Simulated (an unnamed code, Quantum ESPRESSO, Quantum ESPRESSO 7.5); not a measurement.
# Band line-up of the CuI/InP(110) superlattice, 5 + 5 layers, a = 5.9 Å

How do the band edges meet in the CuI/InP(110) superlattice, 5 + 5 layers, a = 5.9 Å?

Main program and level: Quantum ESPRESSO 7.5; plane-wave DFT, LDA, GBRV ultrasoft pseudopotentials (cross-check by the unnamed code with PAW datasets).

## 1. Set-up

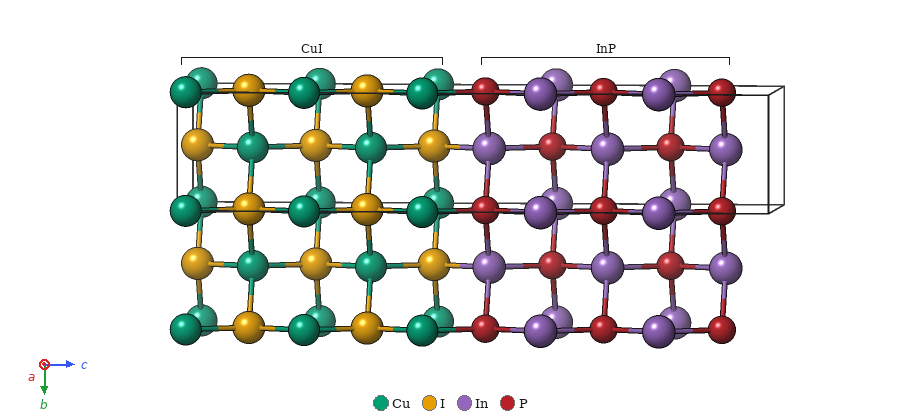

The starting structure, seen from the side, with the c axis across the page (copper teal, iodine orange, indium purple, phosphorus red). 1×2×1 cells are drawn. Some periodic images of atoms are drawn too.

The cell holds 20 atoms: 5 Cu, 5 I, 5 In and 5 P. Its edges and angles: a = 5.900 Å, b = 4.172 Å, c = 20.860 Å, α = 90.0°, β = 90.0°, γ = 90.0°. Regions: CuI, 10 atoms (5 Cu and 5 I); InP, 10 atoms (5 In and 5 P). The structure's axis is c.

## 2. The superlattice in the unnamed code, atoms held

The atoms stay on the ideal cubic sites, so that each half of the superlattice is the very crystal whose bulk edges are computed below.

The input, input.yaml:

```yaml
crystal:
  lattice:
    - [5.9, 0.0, 0.0]
    - [0.0, 4.171930009, 0.0]
    - [0.0, 0.0, 20.859650045]
  atoms:
    - { symbol: Cu, position: [0.0, 0.0, 0.0] }
    - { symbol: I, position: [0.25, 0.5, 0.0] }
    - { symbol: Cu, position: [0.5, 0.5, 0.1] }
    - { symbol: I, position: [0.75, 0.0, 0.1] }
    - { symbol: Cu, position: [0.0, 0.0, 0.2] }
    - { symbol: I, position: [0.25, 0.5, 0.2] }
    - { symbol: Cu, position: [0.5, 0.5, 0.3] }
    - { symbol: I, position: [0.75, 0.0, 0.3] }
    - { symbol: Cu, position: [0.0, 0.0, 0.4] }
    - { symbol: I, position: [0.25, 0.5, 0.4] }
    - { symbol: In, position: [0.5, 0.5, 0.5] }
    - { symbol: P, position: [0.75, 0.0, 0.5] }
    - { symbol: In, position: [0.0, 0.0, 0.6] }
    - { symbol: P, position: [0.25, 0.5, 0.6] }
    - { symbol: In, position: [0.5, 0.5, 0.7] }
    - { symbol: P, position: [0.75, 0.0, 0.7] }
    - { symbol: In, position: [0.0, 0.0, 0.8] }
    - { symbol: P, position: [0.25, 0.5, 0.8] }
    - { symbol: In, position: [0.5, 0.5, 0.9] }
    - { symbol: P, position: [0.75, 0.0, 0.9] }
kpoints:
  mp_grid: { grid: [6, 8, 1] }
hamiltonian:
  xc: lda
scf:
  occupations: { method: fermi_dirac, width: 0.02 }
  convergence: { dr2_threshold: 1.0e-08 }
output:
  eigenvalues: true
  write_potential: true
  write_density: true
  volumetric_format: npy
checkpoint:
  write: relax.run
  compress: false
  write_wavefunctions: false
```

On the command line:

```bash
> dft run input.yaml --threads 4 --pin off --max-ram 16384MiB --backend cpu --events-out ev --progress --plain --runs-dir out
```

Numbers of over 12 decimals in the logs are rounded to 6 here.

What it wrote:

```text
Engine: dft, aarch64-unknown-linux-gnu
Pseudopotentials: kind: paw
Pseudopotential: Cu, paw, valence charge 19, recommended cutoff 420 eV (normal), Cu.paw
Pseudopotential: I, paw, valence charge 17, recommended cutoff 420 eV (normal), I.paw
Pseudopotential: In, paw, valence charge 13, recommended cutoff 420 eV (normal), In.paw
Pseudopotential: P, paw, valence charge 5, recommended cutoff 420 eV (normal), P.paw
Functional definition: SPW92
  exchange = slater_x
  correlation = pw_c
Crystal: 20 atoms, lattice volume = 513.447 Å³
Basis set: ecut = 420 eV, 9967 PW (Γ)
Bands: 162, of which v1, the nominal top of the filled ones, is band 135 counted from 1 (134 counted from 0)
Symmetry: 4 space group operations
Space group: Pmm2 (ITA 25), of the structure as read, at distance tolerance 8.0e-5 Å
k-points: 20 of 48 (time reversal used)
Non-local potential: Cu, projectors of the file, l = 0: 3, l = 1: 2, l = 2: 3, l = 3: 1
Non-local potential: I, projectors of the file, l = 0: 2, l = 1: 2, l = 2: 2, l = 3: 2
Non-local potential: In, projectors of the file, l = 0: 2, l = 1: 2, l = 2: 2, l = 3: 2
Non-local potential: P, projectors of the file, l = 0: 2, l = 1: 2, l = 2: 2
PAW form: soft (Blöchl's): semilocal exchange-correlation on the pseudo side does not see the compensation charge
PAW frozen core: Cu, regenerated for the run's functional, and the local potential with it (the file was generated under x = pbe(κ = 0.804, μ = 0.219515), c = pbe(β = 0.066725))
PAW frozen core: I, regenerated for the run's functional, and the local potential with it (the file was generated under x = pbe(κ = 0.804, μ = 0.219515), c = pbe(β = 0.066725))
PAW frozen core: In, regenerated for the run's functional, and the local potential with it (the file was generated under x = pbe(κ = 0.804, μ = 0.219515), c = pbe(β = 0.066725))
PAW frozen core: P, regenerated for the run's functional, and the local potential with it (the file was generated under x = pbe(κ = 0.804, μ = 0.219515), c = pbe(β = 0.066725))
PAW one-centre angular grid: Cu, 590 points (default); XC on 64 Gauss nodes
PAW one-centre angular grid: I, 590 points (default); XC on 64 Gauss nodes
PAW one-centre angular grid: In, 590 points (default); XC on 64 Gauss nodes
PAW one-centre angular grid: P, 110 points (default); XC on 64 Gauss nodes
Initial density: superposition of atomic densities (neutral atoms: chi_scale 0, normalization atom), corrected by the library's trained network
Initial wavefunctions: pseudopotential atomic-orbital guess
Functional: x = slater, c = lda
SCF iter   1: F=—  HF=-100475.017619 eV  |F-HF|=—  |Δ(HF+E_count)|=         —  Δρ=1.01e-2  dr2=3.90e-1  ethr=1.77e-3  ⟨swp⟩=8.1  Hψ=13501  notcnv=0  defer=130
preconditioner: auto → Resta (q_TF=auto, 2.451 Å⁻¹)  ε∞=5.0  [insulator: Δε(μ)=0.434 eV  Ē_g=10.955 eV  σ=0.020 eV  W_gap=1.00  n_scr=134 (ndim 8)  ℏωp=22.0 eV  f_vac=0.090  D(μ)=0.00/eV (n_scr^D=0)  ε∞_Penn≈5.0]
SCF iter   2: F=—  HF=-100474.957287 eV  |F-HF|=—  |Δ(HF+E_count)|=   6.03e-2  Δρ=6.58e-3  dr2=1.69e-1  ethr=1.44e-4  ⟨swp⟩=3.0  Hψ=6914  notcnv=0  defer=421
SCF iter   3: F=—  HF=-100474.919601 eV  |F-HF|=—  |Δ(HF+E_count)|=   3.77e-2  Δρ=3.83e-3  dr2=4.56e-2  ethr=6.27e-5  ⟨swp⟩=3.2  Hψ=6186  notcnv=0  defer=421
SCF iter   4: F=—  HF=-100474.910130 eV  |F-HF|=—  |Δ(HF+E_count)|=   9.47e-3  Δρ=1.55e-3  dr2=8.57e-3  ethr=1.69e-5  ⟨swp⟩=2.0  Hψ=4329  notcnv=0  defer=418
SCF iter   5: F=—  HF=-100474.908961 eV  |F-HF|=—  |Δ(HF+E_count)|=   1.17e-3  Δρ=9.72e-4  dr2=3.20e-3  ethr=3.17e-6  ⟨swp⟩=2.0  Hψ=5556  notcnv=0  defer=418
SCF iter   6: F=—  HF=-100474.908281 eV  |F-HF|=—  |Δ(HF+E_count)|=   6.80e-4  Δρ=1.54e-4  dr2=1.52e-4  ethr=1.18e-6  ⟨swp⟩=2.0  Hψ=5586  notcnv=0  defer=418
SCF iter   7: F=—  HF=-100474.908327 eV  |F-HF|=—  |Δ(HF+E_count)|=   4.62e-5  Δρ=8.51e-5  dr2=3.23e-5  ethr=5.62e-8  ⟨swp⟩=2.9  Hψ=3907  notcnv=0  defer=418
SCF iter   8: F=—  HF=-100474.908318 eV  |F-HF|=—  |Δ(HF+E_count)|=   9.52e-6  Δρ=9.60e-5  dr2=3.04e-5  ethr=1.20e-8  ⟨swp⟩=2.4  Hψ=5562  notcnv=0  defer=418
SCF iter   9: F=—  HF=-100474.908316 eV  |F-HF|=—  |Δ(HF+E_count)|=   1.52e-6  Δρ=2.23e-5  dr2=2.17e-6  ethr=1.13e-8  ⟨swp⟩=2.0  Hψ=5486  notcnv=0  defer=418
SCF iter  10: F=—  HF=-100474.908483 eV  |F-HF|=—  |Δ(HF+E_count)|=   1.67e-4  Δρ=9.85e-6  dr2=3.77e-7  ethr=8.05e-10  ⟨swp⟩=2.9  Hψ=5826  notcnv=0  defer=418
SCF iter  11: F=—  HF=-100474.908483 eV  |F-HF|=—  |Δ(HF+E_count)|=   3.36e-8  Δρ=2.13e-6  dr2=2.07e-8  ethr=1.40e-10  ⟨swp⟩=2.7  Hψ=4440  notcnv=0  defer=418
SCF iter  12: F=-100474.908483 eV  HF=-100474.908483 eV  |F-HF|=5.53e-10  |Δ(HF+E_count)|=  6.11e-10  Δρ=7.50e-7  dr2=3.01e-9  ethr=3.70e-12  ⟨swp⟩=12.2  Hψ=12959  notcnv=0
SCF 1 converged in 12 iterations: F = -100474.908483 eV  dr2 = 3.01e-9
  greatest PAW one-centre occupation: 1.000 electrons in one spin orbital (limit 2), on the Cu atom at site 6 (counted from 0), in its partial waves of l = 0
SCF converged after 12 iterations
Free energy (F): -100474.908483 eV
Harris-Foulkes:  -100474.908483 eV  (|F-HF|=5.53e-10)
Internal energy: -100474.908483 eV  (E = F + TS)
E sigma→0 (E₀):  -100474.908483 eV
Entropy (-TS):   -0.000000 eV (-0.000 meV/atom)
Fermi energy:    8.197922 eV
--- Per-component energies (eV) ---
  E_band       = -4650.614055
  E_kinetic    = 4030.498942
  E_local      = -71200.543346  (includes V_loc(G=0)·N_el)
  E_nonlocal   = 3630.228533
  E_hartree    = 33464.735883
  E_xc         = -2446.550292
  E_vxc        = -2019.729707  (∫ρ·V_xc dr)
  E_paw        = -54100.680441  (= ΣΔE_a)
  E_vpaw       = -6020.530992  (= ΣTr[D̂ρ^β])
  E_aug_tail   = 0.001600  (compensation charges beyond the density's cutoff)
  E_ewald      = -13860.763177
  E_core_change = 8.163815  (= ΣΔE_core)
  E_smearing   = -0.000000  (= −TS)
  E_closure    = 0.000000  (closes the sum)
  Σ components = -100474.908483   (vs F -100474.908483, Δ=0.00e0)
--- Band table (eV; the first three rows and the last of 20) ---
  k-point 0: bands = [... 131 lower, 7.7422, 7.8306, 7.9058, 7.9116, 8.4674, 9.7233, 9.7697, 9.8297, ... 23 higher]
  k-point 1: bands = [... 131 lower, 7.1518, 7.2240, 7.6358, 7.8855, 9.2172, 10.0476, 10.2416, 10.3055, ... 23 higher]
  k-point 2: bands = [... 131 lower, 6.7238, 6.7600, 7.1458, 7.7417, 9.8219, 10.2582, 10.3404, 10.4754, ... 23 higher]
  k-point 19: bands = [... 131 lower, 6.7852, 6.7954, 7.1183, 7.3721, 9.1588, 9.5671, 10.3941, 10.5886, ... 23 higher]
```

Wall time 67 s (4 threads of Arm Neoverse V2, shared host); peak memory 2.5 GiB.

Numbers from this step:

```
free energy         : -100474.9085 eV
Fermi energy        : 8.198 eV
gap by band count   : 0.5558 eV
symmetry operations : 4
```

(Part 1 of 8 ends here.)

[Logs are printed without paths, hosts, clocks, repeated set-up lines and the standing remarks that a program may print on its own settings, such as how far it seeks lower states.]

[Hosts, paths, dates, database ids (printed as entryN), source tags and the programs' standing remarks are cut or masked in the printed files.]

[Maps of the electrostatic potential energy from the unnamed code leave out the sawtooth potential of an applied field or a dipole correction, so their vacuum need not be flat; planar profiles and work functions include it.]
